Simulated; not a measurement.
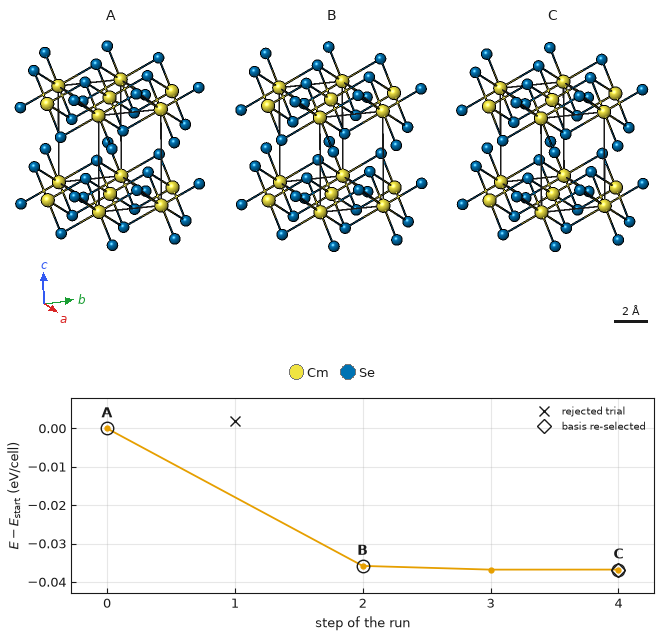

Frames of a relaxation of crystalline CmSe2 (built on the AuTe2 type) (coarse preliminary run), marked on the history of the run. A ball-and-stick model of the conventional cell (2 times the calculation's cell), seen slightly off an axis. Lengths and directions refer to the drawn axes.

Case: volume 28.570 Å^3/atom.

Theory: DFT PBEsol, scalar-relativistic, plane waves, PAW.

Input file:
```yaml
crystal:
  lattice:
    - [3.4999548274, -2.021173067, -0.0278421373]
    - [3.4999548274, 2.021173067, -0.0278421373]
    - [-0.0508569973, 0.0, 6.0584242227]
  atoms:
    - { symbol: Cm, position: [0.0, 0.0, 0.0], spin: 6.99 }
    - { symbol: Se, position: [0.6699655656, 0.6699655656, 0.2444285784] }
    - { symbol: Se, position: [0.3300344344, 0.3300344344, 0.7555714216] }
basis:
  ecutwfc: 420
  ecutrho_ratio: 4
kpoints:
  mp_grid: { grid: [6, 6, 4] }
hamiltonian:
  xc: pbesol
scf:
  occupations: { method: gaussian, width: 0.05 }
output:
  forces: true
  stress: true
  eigenvalues: true
  populations: true
magnetization:
  spin_polarized: true
relax:
  f_tol: 0.04
  max_steps: 40
  cell: { stress_tol: 0.4, fix: [volume] }
```

Run as
```bash
dft run input.yaml --threads 4 --pin off --max-ram 4096MiB --backend cpu --events-out ev --progress --plain --runs-dir out
```

### What happens along the run?

Over 2 accepted moves (4 points after the start) the energy falls by 36.8 meV per cell of the calculation. The largest force component goes from 0.41 to 0.013 eV/Å. Pressure: 2.39 GPa at the start and 0.08 GPa at the end. The line search rejected the trial step at point 1 of the run. The SCF was repeated once at an unchanged geometry on a basis and grid sized afresh for the cell, which shifted the energy by less than 0.05 meV per cell of the calculation at most. The largest moves relative to the cell, 0.072 Å, are those of Se2 and Se3. Se2 goes along +c. Cm stays in place. The drawn cell changes at constant volume: a 7.000 → 7.084 Å (+1.2 %), b 4.042 → 4.094 Å (+1.3 %), c 6.059 → 5.912 Å (−2.4 %), β 90.9° → 91.1°. Some distances before and after: Cm1–Se2 2.764 → 2.810 Å. The space group stays C2/m (No. 12). The run may lie on a higher electronic state than the lowest, so the end point isn't shown to be the ground-state structure. Cost: 50 s on 4 threads of Arm Neoverse N1, on a shared host, peak memory 0.58 GiB. From step 0 to 2: Se atoms move most (0.07 Å), energy −35.8 meV per cell of the calculation. From step 2 to 4: energy −1.0 meV per cell of the calculation.

| step | E − E(0), meV/atom | largest force component, eV/Å | pressure, GPa | note |
| --- | --- | --- | --- | --- |
| 0 | 0.00 | 0.4088 | 2.39 |  |
| 1 | 0.60 | 0.4629 | -1.73 | rejected |
| 2 | -11.94 | 0.0106 | 0.15 |  |
| 3 | -12.26 | 0.0131 | 0.07 |  |
| 4 | -12.26 | 0.0131 | 0.08 | same geometry, new basis |
